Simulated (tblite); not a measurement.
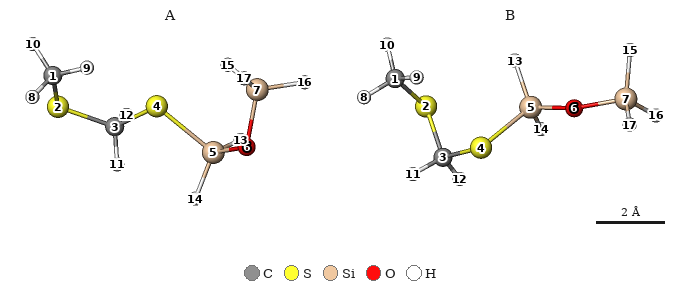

Two geometries of C2H10OS2Si2, drawn at one scale. One is the start of a relaxation, the other its converged end. The picture is a ball-and-stick view, seen from a free direction.

The calculation used tblite 0.8.0, GFN2-xTB geometry optimisation, gas phase. 

Question: Which of the two is the end point?

Answer: Structure B is the relaxed one. The atom that moves furthest after the best rigid fit is H13 (3.27 Å). By element the largest moves are H 3.27 Å, S 1.58 Å, Si 1.50 Å, O 1.24 Å, C 1.17 Å. Among the contacts that change: S2–Si5 4.806 → 3.332 Å, S4–Si7 3.279 → 4.524 Å, Si5–Si7 2.753 → 3.171 Å, O6–Si7 1.732 → 1.624 Å. Among the angles between lasting bonds that change: Si5–O6–Si7 106.8° → 158.5°, C1–S2–C3 114.4° → 98.8°, H13–Si5–H14 109.2° → 115.3°. Among other motions, groups turn about C3–S4 by about 150°, Si5–O6 by about 135°, S2–C3 by about 60°. The energy falls by 1.381 eV in 287 geometry steps.

Run time: the GFN2-xTB geometry optimisation behind this (17 atoms in its input) needed 4.7 s on one thread of Arm Neoverse N1, with a peak memory of 0.18 GiB. The host was shared, so the time is rough.
